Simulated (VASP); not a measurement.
# HfC (Fm-3m) under biaxial strain in the (001) plane

How do stress and energy of HfC follow biaxial strain in the (001) plane?

Main program and level: VASP 6.6.1; PBEsol; plane waves and PAW (Hf_sv_GW, C); cell typed or built by script, in the first sound run; inputs show where later runs differ.

## (1) The structure

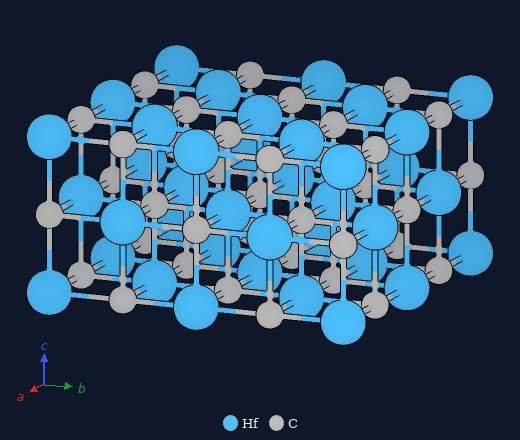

Start, viewed slightly off an axis; hafnium blue, carbon light grey. 2×2×1 cells are drawn. This picture shows the conventional cell, with its axes. Some periodic images of atoms are drawn too.

Structure file:

```cif
data_structure
_symmetry_space_group_name_H-M 'P 1'
_symmetry_Int_Tables_number 1
_cell_length_a 3.2810
_cell_length_b 3.2810
_cell_length_c 3.2810
_cell_angle_alpha 60.000
_cell_angle_beta 60.000
_cell_angle_gamma 60.000
_cell_volume 24.97
loop_
_atom_site_label
_atom_site_type_symbol
_atom_site_fract_x
_atom_site_fract_y
_atom_site_fract_z
_atom_site_occupancy
Hf1 Hf 0.00000 0.00000 0.00000 1
C2 C 0.50000 0.50000 0.50000 1
```

## (2) Relax the crystal, PBEsol

The series starts from the cell that this level prefers, so that zero strain is near zero stress.

This step took 2 runs in a row; the last is shown.

Level: PBEsol; plane waves and PAW (Hf_sv_GW, C); cell typed or built by script.

The input, INCAR:

```
SYSTEM = HfC
PREC = Accurate
ENCUT = 600
EDIFF = 1E-07
NELM = 120
ISMEAR = 1
SIGMA = 0.15
LREAL = .FALSE.
ALGO = Normal
GGA = PS
NBANDS = 14
LASPH = .TRUE.
LORBIT = 11
LWAVE = .FALSE.
LCHARG = .FALSE.
KPAR = 8
IBRION = 2
NSW = 40
ISIF = 3
EDIFFG = -0.005
POTIM = 0.4
```

The input, POSCAR:

```
HfC
1.0
    0.0000000000      2.3059103520      2.3059103520
    2.3059103520      0.0000000000      2.3059103520
    2.3059103520      2.3059103520      0.0000000000
Hf C
1 1
Direct
    0.0000000000      0.0000000000      0.0000000000
    0.5000000000      0.5000000000      0.5000000000
```

The input, KPOINTS:

```
Automatic mesh
0
Gamma
19 19 19
0 0 0
```

Potentials, in the order of the species: Hf_sv_GW and C (PBE family, release 64).

Run with:

```
$ mpirun -np 8 vasp_std
```

The log of the run:

```text
[banner, memory and clock lines left out]
running    8 mpi-ranks, on    1 nodes
[...]
|                                                                             |
|           W    W    AA    RRRRR   N    N  II  N    N   GGGG   !!!           |
|           W    W   A  A   R    R  NN   N  II  NN   N  G    G  !!!           |
|           W    W  A    A  R    R  N N  N  II  N N  N  G       !!!           |
|           W WW W  AAAAAA  RRRRR   N  N N  II  N  N N  G  GGG   !            |
|           WW  WW  A    A  R   R   N   NN  II  N   NN  G    G                |
|           W    W  A    A  R    R  N    N  II  N    N   GGGG   !!!           |
|                                                                             |
|     For optimal performance we recommend to set                             |
|       NCORE = 2 up to number-of-cores-per-socket                            |
|     NCORE specifies how many cores store one orbital (NPAR=cpu/NCORE).      |
|     This setting can greatly improve the performance of VASP for DFT.       |
[...]
|     You enforced a specific xc type in the INCAR file but a different       |
|     [... a line on the potential file left out ...]
|     I HOPE YOU KNOW WHAT YOU ARE DOING!                                     |
|                                                                             |

 LDA part: xc-table for (Slater+PW92), standard interpolation
 POSCAR, INCAR and KPOINTS ok, starting setup
[...]
entering main loop
       N       E                     dE             d eps       ncg     rms          rms(c)
DAV:   1     0.824823827418E+02    0.82482E+02   -0.95768E+03  6160   0.125E+03
DAV:   2    -0.251183946786E+02   -0.10760E+03   -0.99372E+02  8152   0.271E+02
DAV:   3    -0.289998053702E+02   -0.38814E+01   -0.38547E+01  7654   0.522E+01
DAV:   4    -0.290140878381E+02   -0.14282E-01   -0.14276E-01  6988   0.369E+00
[...]
DAV:  13    -0.250011924603E+02    0.10994E-05   -0.46738E-06  7318   0.136E-02    0.399E-02
DAV:  14    -0.250011923139E+02    0.14633E-06   -0.39463E-07  6538   0.504E-03    0.137E-02
DAV:  15    -0.250011922582E+02    0.55731E-07   -0.45061E-08  3284   0.175E-03
   1 F= -.25001192E+02 E0= -.25001320E+02  d E =-.250012E+02
[...]
reached required accuracy - stopping structural energy minimisation
```

Run time: 21 s. Hardware: 8 MPI ranks of Intel Xeon Platinum 8488C (Sapphire Rapids), shared host; peak memory 2.1 GiB; 2.3 min of CPU time.

The logs omit lines about the potential files and the build; timing stands in the text.

Parts of OUTCAR (step 2):

```text
  Total       -0.0021639     -0.0021639     -0.0021639     -0.0000000      0.0000000      0.0000000
  in kB       -0.1413811     -0.1413811     -0.1413811     -0.0000000      0.0000000      0.0000000
  external PRESSURE =      -0.1413811 kB  Pullay stress =       0.0000000 kB

 POSITION                                       TOTAL-FORCE (eV/Angst)
 -----------------------------------------------------------------------------------
      0.00000      0.00000      0.00000         0.000000     -0.000000      0.000000
      2.30591      2.30591      2.30591        -0.000000      0.000000     -0.000000
 -----------------------------------------------------------------------------------
    total drift:                                0.000000      0.000000      0.000000

  FREE ENERGIE OF THE ION-ELECTRON SYSTEM (eV)
  ---------------------------------------------------
  free  energy   TOTEN  =       -25.0011922582 eV

  energy  without entropy=      -25.0015769706  energy(sigma->0) =      -25.00132050

 reached required accuracy - stopping structural energy minimisation

[... 3 further parts left out ...]
[key lines of the parts left out:]
E-fermi :   9.5605
```

Numbers from this step:

```
energy(sigma→0) of the program : -25.0013 eV
stress, compression positive   : xx, yy, zz -0.01, -0.01, -0.01 GPa
volume                         : 24.522 Å³
ionic steps                    : 1
```

## (3) Strain along the normal, PBEsol

One member in full: the plane is strained by -1.5 %, and the strain along the normal is moved by secant steps until the normal stress is under 0.012 GPa or five steps are spent; the atoms relax at each step.

This step took 3 runs, each at a new trial strain with the atoms of the one before; the last is shown.

Level: PBEsol; plane waves and PAW (Hf_sv_GW, C); cell typed or built by script.

INCAR: that of step 2 with these lines changed.

```diff
@@ -15,7 +15,7 @@
 LCHARG = .FALSE.
-KPAR = 8
-IBRION = 2
-NSW = 40
-ISIF = 3
-EDIFFG = -0.005
-POTIM = 0.4
+KPAR = 2
+IBRION = 1
+NSW = 25
+ISIF = 2
+EDIFFG = -0.004
+POTIM = 0.3
```

The input, POSCAR:

```
HfC
1.0
    0.0000000000      2.2713216970      2.3194601040
    2.2713216970      0.0000000000      2.3194601040
    2.2713216970      2.2713216970      0.0000000000
Hf C
1 1
Direct
    0.0000000000      0.0000000000      0.0000000000
    0.5000000000      0.5000000000      0.5000000000
```

KPOINTS is that of step 2.

Run with:

```
$ mpirun -np 2 vasp_std
```

The log of the run:

```text
[banner, memory and clock lines left out]
running    2 mpi-ranks, on    1 nodes
[...]
[... a notice as in an earlier step ...]

 LDA part: xc-table for (Slater+PW92), standard interpolation
 POSCAR, INCAR and KPOINTS ok, starting setup
[...]
entering main loop
       N       E                     dE             d eps       ncg     rms          rms(c)
DAV:   1     0.825356774283E+02    0.82536E+02   -0.97028E+03 15448   0.126E+03
DAV:   2    -0.251644028571E+02   -0.10770E+03   -0.99482E+02 20244   0.273E+02
DAV:   3    -0.289336664978E+02   -0.37693E+01   -0.37446E+01 19396   0.516E+01
DAV:   4    -0.289465441179E+02   -0.12878E-01   -0.12875E-01 17374   0.360E+00
[...]
DAV:  13    -0.249782170579E+02    0.82339E-06   -0.33287E-06 18364   0.120E-02    0.298E-02
DAV:  14    -0.249782169289E+02    0.12900E-06   -0.24757E-07 16072   0.425E-03    0.985E-03
DAV:  15    -0.249782168840E+02    0.44868E-07   -0.38077E-08  8168   0.153E-03
   1 F= -.24978217E+02 E0= -.24978232E+02  d E =-.249782E+02
 BRION: g(F)=  0.113E-60 g(S)=  0.000E+00
 reached required accuracy - stopping structural energy minimisation
```

Elapsed: 97 s, on 2 MPI ranks; peak memory 0.75 GiB.

Parts of OUTCAR (step 3):

```text
  Total        1.5081145      1.5081145     -0.0000038      0.0000000     -0.0000000     -0.0000000
  in kB      100.9649648    100.9649648     -0.0002557      0.0000000     -0.0000000     -0.0000000
  external PRESSURE =      67.3098913 kB  Pullay stress =       0.0000000 kB

 POSITION                                       TOTAL-FORCE (eV/Angst)
 -----------------------------------------------------------------------------------
      0.00000      0.00000      0.00000         0.000000      0.000000      0.000000
      2.27132      2.27132      2.31946         0.000000     -0.000000     -0.000000
 -----------------------------------------------------------------------------------
    total drift:                                0.000000      0.000000      0.000000

  FREE ENERGIE OF THE ION-ELECTRON SYSTEM (eV)
  ---------------------------------------------------
  free  energy   TOTEN  =       -24.9782168840 eV

  energy  without entropy=      -24.9782612492  energy(sigma->0) =      -24.97823167

[... 1 part as in an earlier step ...]

[... 3 further parts left out ...]
[key lines of the parts left out:]
E-fermi :   9.8484
```

Read from the output:

| Item | Value |
| --- | --- |
| energy(sigma→0) of the program | -24.9782 eV |
| stress, compression positive | xx, yy, zz 10.10, 10.10, 0.00 GPa |
| ionic steps | 1 |

## (4) All members

The other members went through these steps as far as the tables show, with the same cutoff and, step by step, the same mesh; 24 runs are not shown. The session took 1.4 core hours (wall time by ranks) on a shared machine.

| in-plane strain (%) | strain along the normal (%) | in-plane stress, tension positive (GPa) | energy above the unstrained row (meV/atom) |
| --- | --- | --- | --- |
| -2.000 | 0.793 | -13.848 | 20.718 |
| -1.500 | 0.588 | -10.097 | 11.544 |
| -1.000 | 0.386 | -6.542 | 5.114 |
| -0.500 | 0.190 | -3.174 | 1.306 |
| 0 | -0.003 | 0.011 | 0.000 |
| 0.500 | -0.190 | ? | ? |
| 1.000 | -0.379 | 5.851 | 4.412 |
| 1.500 | -0.565 | 8.512 | 9.880 |
| 2.000 | -0.751 | 11.006 | 17.368 |

## (5) A fit to the known rows

Fitting a parabola to the 8 known rows (e: strain in %) gives stress = − 0.3587 e² + 6.208 e + 0.01431 in GPa; the residuals are 0.0092 GPa r.m.s.

At e = 0.5 this predicts 3.028 GPa.

## (6) Prediction against calculation

The calculation gives 3.021 GPa, so the prediction is 0.007 GPa too high, within twice the residual of the fit.

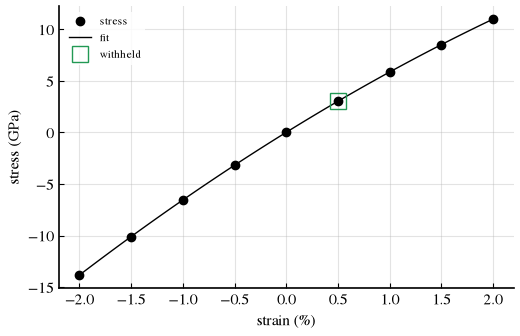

The rows, the fit and the withheld row.

Slopes at zero strain, from cubics through all rows: strain ratio -0.381, stress over strain 619 GPa.

## (7) Outcome

```json
{"error of the predicted stress": "0.007 GPa", "ratio of normal to in-plane strain": "-0.381", "biaxial modulus": "619 GPa"}
```

As a check, the curvature of the energy gives 622 GPa for the same modulus (energy per volume = M × strain²), 1 % from the slope of the stress. The energy also has a linear term worth 0.12 GPa that the stress column lacks, a mark of the finite basis or of the smearing. These are static values: temperature and zero-point motion are left out. In a metal the slopes also depend on mesh and smearing, which were held through the series.

[Lines on the potential files, build, host, timing and source positions are cut from VASP's logs without a mark.]

[Logs are printed without paths, hosts, clocks, repeated set-up lines and the standing remarks that a program may print on its own settings, such as how far it seeks lower states.]

[Hosts, paths, dates, database ids (printed as entryN), source tags and the programs' standing remarks are cut or masked in the printed files.]

[In band tables of VASP the shares of atoms and orbitals are scaled to a sum of 1 inside the atoms' spheres.]
